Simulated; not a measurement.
C4H6Se

```csv
atom,x (Å),y (Å),z (Å)
C,0.4402,1.8391,0.3539
C,0.0699,0.5411,0.2297
C,-1.3649,0.1305,0.0315
C,1.1173,-0.4693,0.2977
Se,0.9186,-2.2308,0.1720
H,-0.2907,2.6516,0.3143
H,1.4880,2.1181,0.4986
H,-2.0268,1.0069,-0.0177
H,-1.6991,-0.5247,0.8519
H,-1.4778,-0.4571,-0.8933
H,2.1303,-0.0681,0.4435
```

Geometry: B3LYP/def2-SVP.

These are results of an electronic-structure code, isolated molecule in a Gaussian basis; Kohn-Sham density functional theory, functional PBE0, not measurements.

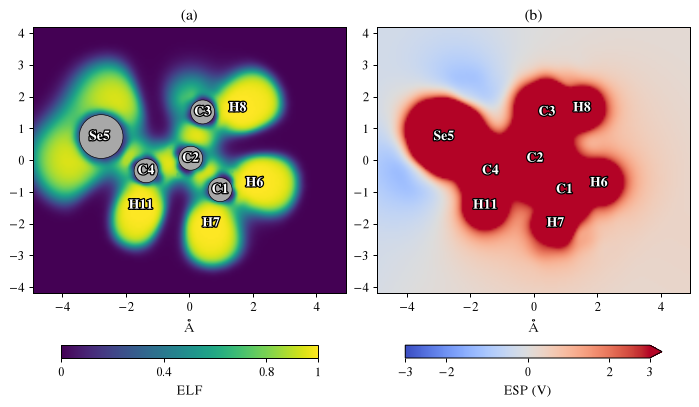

Figure 1. (a) ELF; (b) molecular electrostatic potential on the plane of atoms C2, C3 and H8. Grey discs cover the atomic cores in the ELF map.

> Read the bonding off the picture.

- The section cuts through C, Se and H sites.
- C–C (1.36 Å): the ELF peaks at about 0.95 between the atoms; a covalent bond.
- C–Se (1.78 Å): the ELF peaks at about 0.90 between the atoms (a covalent bond).
- C–H (1.09 Å): the ELF climbs to about 1 towards the hydrogen, as it does in any bond to H (an ordinary covalent bond to hydrogen).
- C–C (1.46 Å): the ELF peaks at about 0.95 between the atoms: localised, covalent bonding.
- C–C (1.51 Å): the ELF peaks at about 0.95 between the atoms (localised, covalent bonding).
- The ELF also peaks beside Se5, away from the bonds: lone-pair regions.
- In this plane, outside the dense part of the molecule, the potential is most negative (−1.2 V) near Se5.

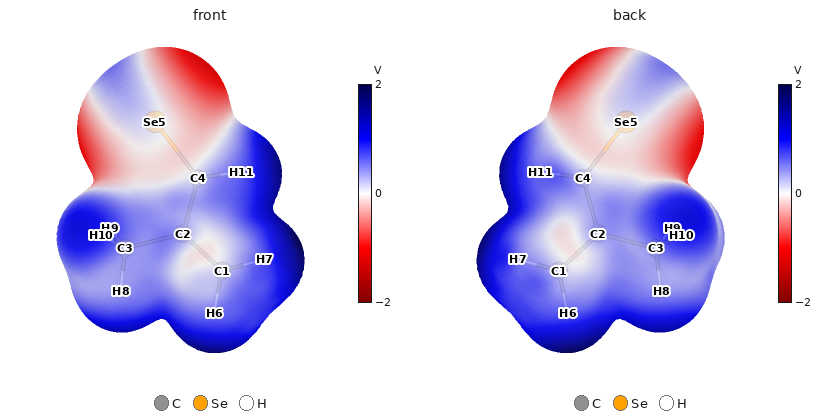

Figure 2. The molecular electrostatic potential painted on the density surface at 0.004 e/bohr³, seen from the front and from behind; red is negative and blue positive.

> Which sites attract a positive test charge, and which a negative one?

A positive charge is drawn to the negative regions and a negative charge to the positive ones. The most negative region (about −1.2 V) lies over Se5, the most positive (about +1.9 V) over H6 and H7.

> How polar is the molecule by this calculation?

Its dipole moment is 2.84 D.

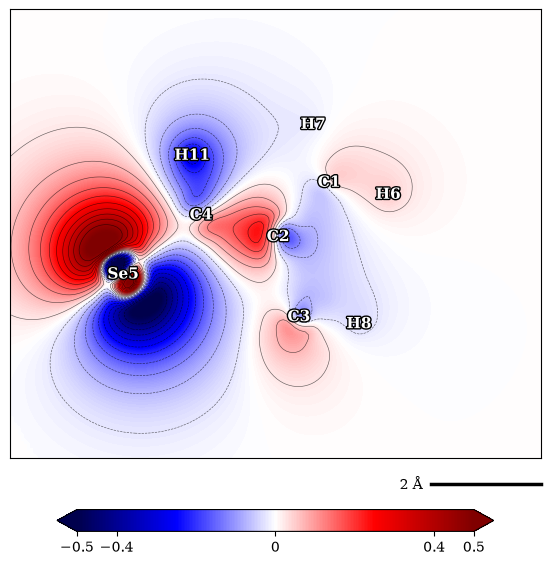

Figure 3. The HOMO on the plane of atoms C2, C1 and H6 (values in Å⁻³ᐟ²; the overall sign is arbitrary).

> Where does this orbital lie, and at what energy?

It lies mainly on Se5 (about 85 %); largely a lone pair of Se5. Its energy is −6.20 eV.

Time and hardware: the run behind this (11 atoms in its input) took 11 s (wall time) on 2 threads of Intel Xeon at 2.7 GHz. Launch command: `dft run input.yaml --threads 2 --pin off --max-ram 4350MiB --events-out events.jsonl --progress --plain --runs-dir runs`. The host was shared with other jobs. The program was a development build.
